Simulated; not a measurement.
C₂H₇Al: nudged elastic band

C₂H₇Al, computed with RHF/def2-SVP.

It belongs to a series of runs on one base structure; here: band between the two ends.

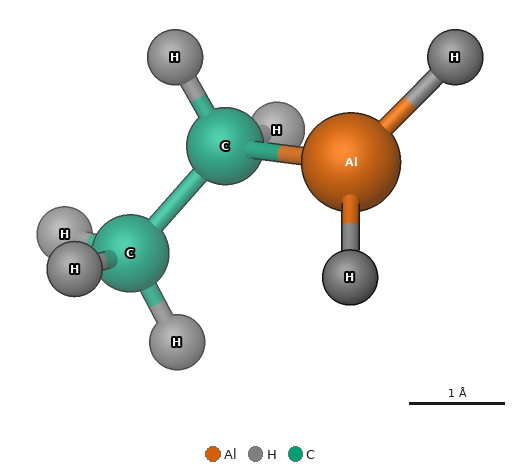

**Figure 1.** The input geometry (ball-and-stick view, seen at a tilt). Sticks mark near contacts.

### The input
```yaml
crystal:
  periodic: [false, false, false]
  atoms:
    - { symbol: Al, position_ang: [0.231883, 0.038586, 0.123991] }
    - { symbol: H, position_ang: [0.171416, 0.031708, 1.706913] }
    - { symbol: H, position_ang: [1.645248, 0.092575, -0.590879] }
    - { symbol: C, position_ang: [-1.454062, -0.029384, -0.904574] }
    - { symbol: H, position_ang: [-1.963715, -0.959231, -0.615587] }
    - { symbol: H, position_ang: [-2.106264, 0.762845, -0.513003] }
    - { symbol: C, position_ang: [-1.370293, 0.065976, -2.433362] }
    - { symbol: H, position_ang: [-2.35562, 0.006852, -2.902497] }
    - { symbol: H, position_ang: [-0.915972, 1.006683, -2.754544] }
    - { symbol: H, position_ang: [-0.762221, -0.73821, -2.85506] }
basis:
  gaussian: { orbitals: def2-SVP }
hamiltonian:
  xc: hf
neb:
  order_check: false
  images: 7
  f_tol: 0.05
  max_iterations: 60
  final_atoms:
    - { symbol: Al, position_ang: [-1.95009947, 0.53767496, 0.81499389] }
    - { symbol: H, position_ang: [2.86912904, -0.14996162, 0.51021248] }
    - { symbol: H, position_ang: [2.99939526, -0.2736168, -0.21534066] }
    - { symbol: C, position_ang: [-2.41615727, 0.02222131, -1.07423776] }
    - { symbol: H, position_ang: [-2.81978938, -1.00176823, -1.04540435] }
    - { symbol: H, position_ang: [-3.26493918, 0.65005815, -1.38675774] }
    - { symbol: C, position_ang: [-1.29877451, 0.10598355, -2.12720528] }
    - { symbol: H, position_ang: [-1.64041902, -0.19225585, -3.1217719] }
    - { symbol: H, position_ang: [-0.90354937, 1.12193327, -2.21889964] }
    - { symbol: H, position_ang: [-0.45439609, -0.54186874, -1.87419106] }
  initial_path:
    images:
      - { positions_ang: [[0.231883, 0.038586, 0.123991], [0.171416, 0.031708, 1.706913], [1.645248, 0.092575, -0.590879], [-1.454062, -0.029384, -0.904574], [-1.963715, -0.959231, -0.615587], [-2.106264, 0.762845, -0.513003], [-1.370293, 0.065976, -2.433362], [-2.35562, 0.006852, -2.902497], [-0.915972, 1.006683, -2.754544], [-0.762221, -0.73821, -2.85506]] }
      - { positions_ang: [[0.17450346, 0.02949199, 0.09255765], [0.43170136, 0.02490901, 1.59923609], [1.66288186, 0.07001537, -0.34303769], [-1.51695348, -0.0218402, -0.92425096], [-2.03923119, -0.95165885, -0.64940934], [-2.15690121, 0.79249437, -0.55440669], [-1.38582565, 0.06621774, -2.44429389], [-2.35433545, -0.04825764, -2.9354745], [-0.97030783, 1.02986114, -2.75433169], [-0.72513187, -0.71283293, -2.82519098]] }
      - { positions_ang: [[0.11712392, 0.02039797, 0.06112429], [0.69198672, 0.01811002, 1.49155918], [1.68051573, 0.04745575, -0.09519637], [-1.57984497, -0.0142964, -0.94392792], [-2.11474739, -0.9440867, -0.68323167], [-2.20753842, 0.82214373, -0.59581037], [-1.4013583, 0.06645948, -2.45522579], [-2.3530509, -0.10336727, -2.96845201], [-1.02464366, 1.05303928, -2.75411938], [-0.68804274, -0.68745586, -2.79532196]] }
      - { positions_ang: [[0.05974438, 0.01130396, 0.02969094], [0.95227208, 0.01131102, 1.38388227], [1.69814959, 0.02489612, 0.15264494], [-1.64273645, -0.00675261, -0.96360488], [-2.19026358, -0.93651454, -0.71705401], [-2.25817562, 0.8517931, -0.63721406], [-1.41689095, 0.06670122, -2.46615768], [-2.35176635, -0.15847691, -3.00142951], [-1.07897949, 1.07621742, -2.75390708], [-0.65095361, -0.66207879, -2.76545293]] }
      - { positions_ang: [[0.00236485, 0.00220995, -0.00174242], [1.21255744, 0.00451203, 1.27620535], [1.71578345, 0.0023365, 0.40048626], [-1.70562794, 0.00079119, -0.98328184], [-2.26577977, -0.92894239, -0.75087634], [-2.30881283, 0.88144247, -0.67861775], [-1.43242361, 0.06694296, -2.47708957], [-2.3504818, -0.21358655, -3.03440701], [-1.13331531, 1.09939556, -2.75369477], [-0.61386448, -0.63670172, -2.73558391]] }
      - { positions_ang: [[-0.48575123, 0.1360762, 0.20244166], [1.62670034, -0.03410638, 1.08470714], [2.03668641, -0.06665183, 0.24652953], [-1.88326027, 0.00614872, -1.00602082], [-2.40428218, -0.94714885, -0.82450834], [-2.54784442, 0.82359639, -0.85565275], [-1.39901133, 0.07670311, -2.3896185], [-2.1729661, -0.20825387, -3.05624823], [-1.07587383, 1.10502999, -2.61999599], [-0.57399738, -0.61299347, -2.5202357]] }
      - { positions_ang: [[-0.97386731, 0.26994245, 0.40662574], [2.04084324, -0.07272479, 0.89320892], [2.35758936, -0.13564015, 0.0925728], [-2.0608926, 0.01150625, -1.0287598], [-2.54278458, -0.96535531, -0.89814034], [-2.78687601, 0.76575031, -1.03268774], [-1.36559906, 0.08646326, -2.30214743], [-1.99545041, -0.2029212, -3.07808945], [-1.01843234, 1.11066442, -2.48629721], [-0.53413029, -0.58928523, -2.30488748]] }
      - { positions_ang: [[-1.46198339, 0.40380871, 0.61080981], [2.45498614, -0.11134321, 0.7017107], [2.67849231, -0.20462848, -0.06138393], [-2.23852494, 0.01686378, -1.05149878], [-2.68128698, -0.98356177, -0.97177235], [-3.02590759, 0.70790423, -1.20972274], [-1.33218678, 0.09622341, -2.21467635], [-1.81793472, -0.19758853, -3.09993068], [-0.96099086, 1.11629885, -2.35259843], [-0.49426319, -0.56557698, -2.08953927]] }
      - { positions_ang: [[-1.95009947, 0.53767496, 0.81499389], [2.86912904, -0.14996162, 0.51021248], [2.99939526, -0.2736168, -0.21534066], [-2.41615727, 0.02222131, -1.07423776], [-2.81978938, -1.00176823, -1.04540435], [-3.26493918, 0.65005815, -1.38675774], [-1.29877451, 0.10598355, -2.12720528], [-1.64041902, -0.19225585, -3.1217719], [-0.90354937, 1.12193327, -2.21889964], [-0.45439609, -0.54186874, -1.87419106]] }
```

Launch command:
```bash
dft run input.yaml --threads 1 --pin off --max-ram 2048MiB --backend cpu --events-out ev --progress --plain --runs-dir out
```

### Log
```
Engine: dft, aarch64-unknown-linux-gnu
Functional definition: HF
  exchange = exact_x
  correlation = 0
882 factors; integrals over basis functions are off by at most 5.9e-4 eV
mean field evaluation 1: about -8748.4803 eV, gradient 2.6e1 eV
mean field evaluation 2: about -8748.4814 eV, gradient 2.6e1 eV
mean field evaluation 4: about -8750.5190 eV, gradient 2.6e0 eV
mean field evaluation 8: about -8750.5450 eV, gradient 3.1e-3 eV
mean field -8750.54500477 eV, -321.5765975930 hartree, gradient 1.7e-5 eV, S^2 0.000000; 0 other end points of the search recorded, 0 dependent functions left out
the calculation of the forces begins
reference -8750.54500477 eV, -321.5765975930 hartree; 16, 16 occupied and 65, 65 virtual orbitals, 882 factors
874 factors; integrals over basis functions are off by at most 3.6e-4 eV
mean field evaluation 16: about -8749.1061 eV, gradient 1.1e-1 eV
mean field -8749.10604357 eV, -321.5237167441 hartree, gradient 2.0e-5 eV, S^2 0.000000; 0 other end points of the search recorded, 0 dependent functions left out
[... from here on the field's lines of each further geometry are left out, up to the last ...]
NEB iter   1: max|band force component| = 4.384e0 eV/Å  barrier→ = 5.0645 eV  barrier← = 3.6256 eV  Δτ_max = 0.2000 Å  (283 SCF iters)
NEB iter   2: max|band force component| = 4.488e0 eV/Å  barrier→ = 5.3673 eV  barrier← = 3.9283 eV  Δτ_max = 0.1020 Å  (207 SCF iters)
NEB iter   3: max|band force component| = 2.304e0 eV/Å  barrier→ = 4.8164 eV  barrier← = 3.3774 eV  Δτ_max = 0.1951 Å  (174 SCF iters)
NEB iter   4: max|band force component| = 1.805e0 eV/Å  barrier→ = 4.2628 eV  barrier← = 2.8239 eV  Δτ_max = 0.2000 Å  (177 SCF iters)
NEB iter   5: max|band force component| = 1.932e0 eV/Å  barrier→ = 3.4982 eV  barrier← = 2.0593 eV  Δτ_max = 0.1991 Å  (180 SCF iters)
NEB iter   6: max|band force component| = 1.973e0 eV/Å  barrier→ = 3.2101 eV  barrier← = 1.7711 eV  Δτ_max = 0.1964 Å  (175 SCF iters)
NEB iter   7: max|band force component| = 1.024e0 eV/Å  barrier→ = 3.3939 eV  barrier← = 1.9549 eV  Δτ_max = 0.2000 Å  (170 SCF iters)
NEB iter   8: max|band force component| = 2.005e0 eV/Å  barrier→ = 3.7190 eV  barrier← = 2.2800 eV  Δτ_max = 0.0999 Å  (172 SCF iters)
NEB iter   9: max|band force component| = 1.316e0 eV/Å  barrier→ = 3.7970 eV  barrier← = 2.3581 eV  CI = image 3  Δτ_max = 0.2000 Å  (160 SCF iters)
NEB iter  10: max|band force component| = 6.910e-1 eV/Å  barrier→ = 3.7912 eV  barrier← = 2.3523 eV  CI = image 3  Δτ_max = 0.1338 Å  (164 SCF iters)
NEB iter  11: max|band force component| = 4.056e-1 eV/Å  barrier→ = 3.7763 eV  barrier← = 2.3374 eV  CI = image 3  Δτ_max = 0.1986 Å  (162 SCF iters)
NEB iter  12: max|band force component| = 2.125e-1 eV/Å  barrier→ = 3.7658 eV  barrier← = 2.3268 eV  CI = image 3  Δτ_max = 0.0855 Å  (167 SCF iters)
NEB iter  13: max|band force component| = 1.689e-1 eV/Å  barrier→ = 3.7615 eV  barrier← = 2.3226 eV  CI = image 3  Δτ_max = 0.1247 Å  (161 SCF iters)
NEB iter  14: max|band force component| = 1.697e-1 eV/Å  barrier→ = 3.7564 eV  barrier← = 2.3174 eV  CI = image 3  Δτ_max = 0.0626 Å  (161 SCF iters)
NEB iter  15: max|band force component| = 1.102e-1 eV/Å  barrier→ = 3.7518 eV  barrier← = 2.3129 eV  CI = image 3  Δτ_max = 0.0625 Å  (161 SCF iters)
NEB iter  16: max|band force component| = 1.247e-1 eV/Å  barrier→ = 3.7484 eV  barrier← = 2.3094 eV  CI = image 3  Δτ_max = 0.0312 Å  (159 SCF iters)
NEB iter  17: max|band force component| = 1.075e-1 eV/Å  barrier→ = 3.7467 eV  barrier← = 2.3078 eV  CI = image 3  Δτ_max = 0.0312 Å  (159 SCF iters)
NEB iter  18: max|band force component| = 1.297e-1 eV/Å  barrier→ = 3.7452 eV  barrier← = 2.3062 eV  CI = image 3  Δτ_max = 0.0625 Å  (160 SCF iters)
NEB iter  19: max|band force component| = 1.614e-1 eV/Å  barrier→ = 3.7425 eV  barrier← = 2.3036 eV  CI = image 3  Δτ_max = 0.1249 Å  (158 SCF iters)
NEB iter  20: max|band force component| = 2.149e-1 eV/Å  barrier→ = 3.7402 eV  barrier← = 2.3012 eV  CI = image 3  Δτ_max = 0.1619 Å  (168 SCF iters)
NEB iter  21: max|band force component| = 1.156e-1 eV/Å  barrier→ = 3.7401 eV  barrier← = 2.3011 eV  CI = image 3  Δτ_max = 0.0609 Å  (165 SCF iters)
NEB iter  22: max|band force component| = 9.244e-2 eV/Å  barrier→ = 3.7402 eV  barrier← = 2.3012 eV  CI = image 3  Δτ_max = 0.0523 Å  (161 SCF iters)
the calculation of the forces begins
reference -8749.10356323 eV, -321.5236255934 hartree; 16, 16 occupied and 65, 65 virtual orbitals, 881 factors
884 factors; integrals over basis functions are off by at most 1.3e-3 eV
mean field evaluation 992: about -8746.8040 eV, gradient 1.9e-2 eV
mean field -8746.80498930 eV, -321.4391545593 hartree, gradient 1.6e-5 eV, S^2 0.000000; 1 other end points of the search recorded, 0 dependent functions left out
the calculation of the forces begins
reference -8746.80498930 eV, -321.4391545593 hartree; 16, 16 occupied and 65, 65 virtual orbitals, 884 factors
NEB iter  23: max|band force component| = 4.408e-2 eV/Å  barrier→ = 3.7400 eV  barrier← = 2.3011 eV  CI = image 3  Δτ_max = 0.0000 Å  (361 SCF iters)
```

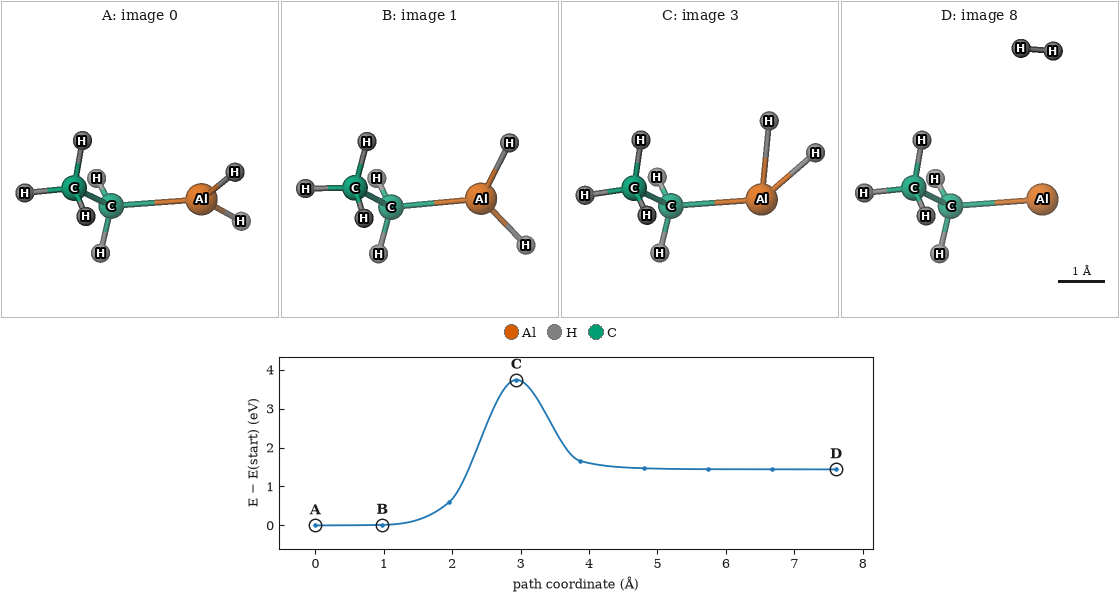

**Figure 2.** Images of the last band (counted from 0; ball-and-stick, seen at a tilt) above the energy along the path; the line is a cubic interpolation that uses the forces. The highest image is number 3, 3.740 eV above the start and 2.301 eV above the end (the climbing image); the end lies 1.439 eV above the start. The path is 7.61 Å long. The band converged in 23 iterations.

```
Total energy: -8746.80498930 eV, -321.4391545593 hartree
Atom 0 at    -0.261563     0.478179     0.443866 Å, force     0.012359    -0.010731     0.006028 eV/Å
Atom 1 at     1.223153     0.138247     0.895077 Å, force    -0.006443     0.008520    -0.000752 eV/Å
Atom 2 at     1.086874    -0.583438    -0.112630 Å, force    -0.004605    -0.002348    -0.002331 eV/Å
Atom 3 at    -1.649350     0.010150    -0.901411 Å, force     0.004413     0.004260    -0.005620 eV/Å
Atom 4 at    -1.938836    -1.023288    -0.679535 Å, force    -0.001090     0.000626     0.004391 eV/Å
Atom 5 at    -2.533699     0.617060    -0.689815 Å, force    -0.003923    -0.001942    -0.002421 eV/Å
Atom 6 at    -1.271897     0.135471    -2.383489 Å, force     0.001269     0.003428     0.001081 eV/Å
Atom 7 at    -2.122426    -0.108088    -3.025452 Å, force    -0.000997    -0.000762    -0.000800 eV/Å
Atom 8 at    -0.958606     1.150141    -2.641389 Å, force    -0.000674    -0.002031    -0.000587 eV/Å
Atom 9 at    -0.453250    -0.536035    -2.643824 Å, force    -0.000308     0.000980     0.001013 eV/Å
Dipole moment:    -0.241746     0.008707    -0.125648 e Å
this run last wrote the band of iteration 23 to [file]
```

### The last band as extended XYZ (Å, eV, eV/Å)
```
10
Properties=species:S:1:pos:R:3:forces:R:3 image=0 energy=-8750.54500
Al    0.2319    0.0386    0.1240   -0.0138   0.0019  -0.0089
H     0.1714    0.0317    1.7069    0.0057  -0.0022   0.0096
H     1.6452    0.0926   -0.5909    0.0020   0.0010  -0.0027
C    -1.4541   -0.0294   -0.9046    0.0130  -0.0013   0.0255
H    -1.9637   -0.9592   -0.6156   -0.0047   0.0037  -0.0069
H    -2.1063    0.7628   -0.5130   -0.0032  -0.0026  -0.0091
C    -1.3703    0.0660   -2.4334    0.0110   0.0008  -0.0014
H    -2.3556    0.0069   -2.9025   -0.0024  -0.0006  -0.0022
H    -0.9160    1.0067   -2.7545   -0.0031   0.0000  -0.0019
H    -0.7622   -0.7382   -2.8551   -0.0045  -0.0008  -0.0019
10
Properties=species:S:1:pos:R:3:forces:R:3 image=1 energy=-8750.53143
Al    0.2143   -0.0041    0.1235    0.0101  -0.0047  -0.0005
H     0.2789    0.5579    1.6028   -0.0262  -0.0020   0.0095
H     1.5439   -0.5629   -0.5335    0.0157   0.0079  -0.0024
C    -1.4764   -0.0753   -0.8982    0.0044  -0.0093  -0.0002
H    -1.8908   -1.0793   -0.7222    0.0004   0.0060  -0.0005
H    -2.2140    0.6091   -0.4650    0.0130   0.0080   0.0066
C    -1.3589    0.1598   -2.4122   -0.0021  -0.0010  -0.0039
H    -2.3067   -0.0090   -2.9292   -0.0093   0.0050   0.0046
H    -1.0511    1.1847   -2.6368    0.0035  -0.0025  -0.0057
H    -0.6187   -0.5025   -2.8678   -0.0094  -0.0073  -0.0076
10
Properties=species:S:1:pos:R:3:forces:R:3 image=2 energy=-8749.94273
Al    0.0252    0.0988    0.1902    0.6554  -0.6923  -0.5583
H     0.9080    0.5678    1.3717   -0.6308   0.9453   0.9650
H     1.1267   -0.8126   -0.4415    0.0763  -0.5250  -0.6751
C    -1.6402    0.0048   -0.8751   -0.0020   0.0132   0.0503
H    -1.9343   -1.0456   -0.7209   -0.0438   0.0875   0.0125
H    -2.5195    0.5983   -0.6213    0.0704   0.1117   0.1256
C    -1.2824    0.1818   -2.3674   -0.0286   0.0338   0.0388
H    -2.1228   -0.0672   -3.0195   -0.0354   0.0019   0.0353
H    -0.9935    1.2111   -2.5968   -0.0270   0.0113  -0.0006
H    -0.4468   -0.4589   -2.6581   -0.0345   0.0125   0.0064
10
Properties=species:S:1:pos:R:3:forces:R:3 image=3 energy=-8746.80499
Al   -0.2616    0.4782    0.4439    0.0124  -0.0107   0.0060
H     1.2232    0.1382    0.8951   -0.0064   0.0085  -0.0008
H     1.0869   -0.5834   -0.1126   -0.0046  -0.0023  -0.0023
C    -1.6494    0.0101   -0.9014    0.0044   0.0043  -0.0056
H    -1.9388   -1.0233   -0.6795   -0.0011   0.0006   0.0044
H    -2.5337    0.6171   -0.6898   -0.0039  -0.0019  -0.0024
C    -1.2719    0.1355   -2.3835    0.0013   0.0034   0.0011
H    -2.1224   -0.1081   -3.0255   -0.0010  -0.0008  -0.0008
H    -0.9586    1.1501   -2.6414   -0.0007  -0.0020  -0.0006
H    -0.4532   -0.5360   -2.6438   -0.0003   0.0010   0.0010
10
Properties=species:S:1:pos:R:3:forces:R:3 image=4 energy=-8748.89078
Al   -0.7590    0.8902    0.6606   -0.2796   0.2437   0.1083
H     1.4835   -0.1856    0.5521    0.1427  -0.2035  -0.1945
H     1.3507   -0.5915   -0.0662    0.1333  -0.0265   0.0533
C    -1.6802   -0.0106   -0.8853   -0.0059   0.0195  -0.0034
H    -1.8505   -1.0748   -0.6685    0.0221   0.0004   0.0254
H    -2.6689    0.4582   -0.7385   -0.0780  -0.0418  -0.0445
C    -1.2699    0.1642   -2.3552    0.0022   0.0018   0.0280
H    -2.0713   -0.1299   -3.0388    0.0387  -0.0147  -0.0099
H    -1.0174    1.2016   -2.5932    0.0009   0.0047   0.0039
H    -0.3966   -0.4433   -2.6057    0.0236   0.0165   0.0333
10
Properties=species:S:1:pos:R:3:forces:R:3 image=5 energy=-8749.07741
Al   -1.2001    1.0572    0.6735   -0.0285   0.0112  -0.0076
H     1.8038   -0.3659    0.5005    0.0271  -0.0166  -0.0075
H     1.6510   -0.7597   -0.1155    0.0216  -0.0183  -0.0056
C    -1.8701    0.0032   -0.9077   -0.0060   0.0278  -0.0172
H    -1.8438   -1.0703   -0.6700   -0.0022   0.0038   0.0129
H    -2.9434    0.2536   -0.9460   -0.0102  -0.0100  -0.0111
C    -1.2452    0.2425   -2.2929   -0.0155  -0.0030   0.0296
H    -1.8194   -0.2336   -3.0920    0.0188  -0.0108  -0.0057
H    -1.1835    1.3069   -2.5395   -0.0140   0.0009  -0.0021
H    -0.2289   -0.1555   -2.3491    0.0088   0.0149   0.0145
10
Properties=species:S:1:pos:R:3:forces:R:3 image=6 energy=-8749.10144
Al   -1.5658    0.9211    0.7374   -0.0126  -0.0075  -0.0035
H     2.1572   -0.3665    0.4852    0.0074  -0.0017   0.0001
H     2.1642   -0.6782   -0.1936    0.0064  -0.0044   0.0011
C    -2.1022   -0.0036   -0.9699    0.0362   0.0240  -0.0181
H    -2.1572   -1.0846   -0.7710   -0.0037   0.0001   0.0040
H    -3.1404    0.2974   -1.1800   -0.0067   0.0013  -0.0001
C    -1.2331    0.2476   -2.2149   -0.0348  -0.0152   0.0221
H    -1.6322   -0.2467   -3.1044    0.0114  -0.0003  -0.0052
H    -1.1568    1.3132   -2.4515   -0.0054  -0.0025  -0.0006
H    -0.2132   -0.1213   -2.0757    0.0017   0.0060   0.0003
10
Properties=species:S:1:pos:R:3:forces:R:3 image=7 energy=-8749.10356
Al   -1.7294    0.6431    0.8212   -0.0045  -0.0011  -0.0026
H     2.3765   -0.1984    0.4354    0.0034  -0.0001   0.0007
H     2.4245   -0.3562   -0.2931    0.0062  -0.0014   0.0001
C    -2.2446    0.0031   -1.0170    0.0062   0.0059   0.0031
H    -2.5471   -1.0517   -0.9264   -0.0010   0.0006  -0.0010
H    -3.1666    0.5366   -1.2962   -0.0003  -0.0012  -0.0018
C    -1.2065    0.1463   -2.1426   -0.0105  -0.0041  -0.0015
H    -1.5850   -0.2105   -3.1040    0.0043   0.0013  -0.0003
H    -0.9047    1.1879   -2.2873   -0.0024  -0.0008   0.0015
H    -0.2968   -0.4218   -1.9286   -0.0013   0.0010   0.0018
10
Properties=species:S:1:pos:R:3:forces:R:3 image=8 energy=-8749.10604
Al   -1.9501    0.5377    0.8150    0.0007   0.0004   0.0006
H     2.8691   -0.1500    0.5102    0.0026  -0.0025  -0.0165
H     2.9994   -0.2736   -0.2153   -0.0026   0.0025   0.0166
C    -2.4162    0.0222   -1.0742   -0.0034   0.0001  -0.0031
H    -2.8198   -1.0018   -1.0454    0.0001   0.0001   0.0001
H    -3.2649    0.6501   -1.3868   -0.0011  -0.0002   0.0014
C    -1.2988    0.1060   -2.1272    0.0053  -0.0003   0.0022
H    -1.6404   -0.1923   -3.1218   -0.0014   0.0002   0.0005
H    -0.9035    1.1219   -2.2189   -0.0002  -0.0009  -0.0003
H    -0.4544   -0.5419   -1.8742    0.0001   0.0005  -0.0015
```

### Results in brief

```json
{"quantity": "outcome", "value": "converged"}
{"quantity": "highest image above the start", "value": "3.740 eV"}
{"quantity": "highest image above the end", "value": "2.301 eV"}
{"quantity": "hardware", "value": "1 thread of Arm Neoverse V2, 24 GiB of memory available, shared host"}
{"quantity": "wall time", "value": "2.2 min"}
{"quantity": "peak memory", "value": "0.14 GiB"}
```

### Remarks

Whether the highest image is a saddle point, and of what order, was not checked.
